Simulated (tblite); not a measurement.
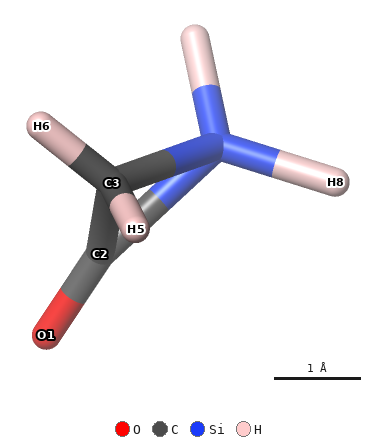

The structure (stick view, seen at a tilt; atoms are numbered from 1 in the order of the input). Bond lengths as drawn: C–C 1.49 Å, C–H 1.08 Å, C–O 1.20 Å, C–Si 1.88 to 1.91 Å and H–Si 1.45 Å.

Polarizability calculation of C2H4OSi

C2H4OSi, computed with GFN1-xTB, R-SCC (tblite 0.8.0).

The geometry comes from this level: GFN2-xTB.

### Input (script.py)
```python
"""GFN1-xTB finite-field polarizability"""
import json
import numpy as np
from tblite.interface import Calculator
from tblite.library import ffi
from tblite.interface import symbols_to_numbers

symbols = list(map(str, np.loadtxt("molecule.xyz", skiprows=2, usecols=0, dtype=str, ndmin=1)))
numbers = np.array(symbols_to_numbers(symbols))
positions = np.loadtxt("molecule.xyz", skiprows=2, usecols=(1, 2, 3), ndmin=2) / 0.5291772

def dipole(field):
    xtb = Calculator("GFN1-xTB", numbers, positions, charge=0, uhf=0)
    xtb.set("verbosity", 0)
    xtb.set("accuracy", 0.01)
    xtb.add("electric-field", ffi.new("double[3]", list(field)))
    return xtb.singlepoint()

F = 0.001  # field step, atomic units
result = dipole([0.0, 0.0, 0.0])
alpha = np.array([(dipole(F * v).get('dipole') - dipole(-F * v).get('dipole')) / (2 * F) for v in np.eye(3)])
print(f"E = {result.get('energy'):.8f} Eh")
print("polarizability tensor (bohr^3)")
for row in alpha:
    print("".join(f"{v:12.4f}" for v in row))
w = np.linalg.eigvalsh((alpha + alpha.T) / 2)
print("principal values", np.round(w, 3), " isotropic %.3f" % w.mean())
out = {k: np.asarray(result.get(k)).tolist() for k in ("energy", "gradient", "charges", "dipole", "orbital-energies", "orbital-occupations")}
out.update(symbols=symbols, positions=(positions * 0.529177210903).tolist(), alpha=alpha.tolist())
json.dump(out, open("results.json", "w"))
```

### File molecule.xyz
```
8
start geometry
O     -0.429110     0.568530     2.135690
C     -0.249300     0.255310     0.995680
C      0.563930     0.691600    -0.180010
Si    -0.441610    -0.909190    -0.472930
H      1.635830     0.714380    -0.026770
H      0.231130     1.613620    -0.642160
H     -1.591050    -0.769570    -1.343580
H      0.280190    -2.164670    -0.465910
```

Run on 1 thread of Intel Xeon @ 2.70GHz, 189 GiB of memory available, shared host.

Launch command:
```bash
python script.py
```

### Output
```
E = -12.83713736 Eh
polarizability tensor (bohr^3)
     40.6154      4.2665      1.7474
      4.2666     49.6802      8.0687
      1.7476      8.0686     49.2694
principal values [38.591 42.4   58.574]  isotropic 46.522
```

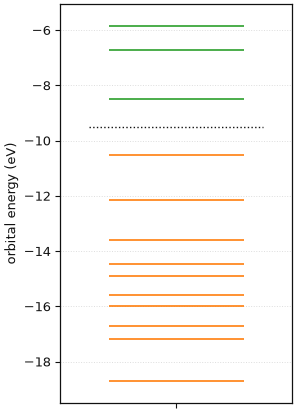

Orbital energies near the frontier; the dotted line parts filled from empty levels, and levels within 0.02 eV of each other stand side by side. Highest filled −10.52 eV, lowest empty −8.48 eV, 2.04 eV apart.

### Summary

```csv
quantity,value
outcome,converged
total energy,−12.837137 hartree
basis functions,29
largest force,2.386 eV/Å
HOMO,−10.52 eV
LUMO,−8.48 eV
dipole moment,4.29 D
peak memory,0.067 GiB
```

Timing: the tblite run behind this (8 atoms in its input) took 0.27 s on one thread of Intel Xeon at 2.7 GHz. The machine was shared, so the time is rough.
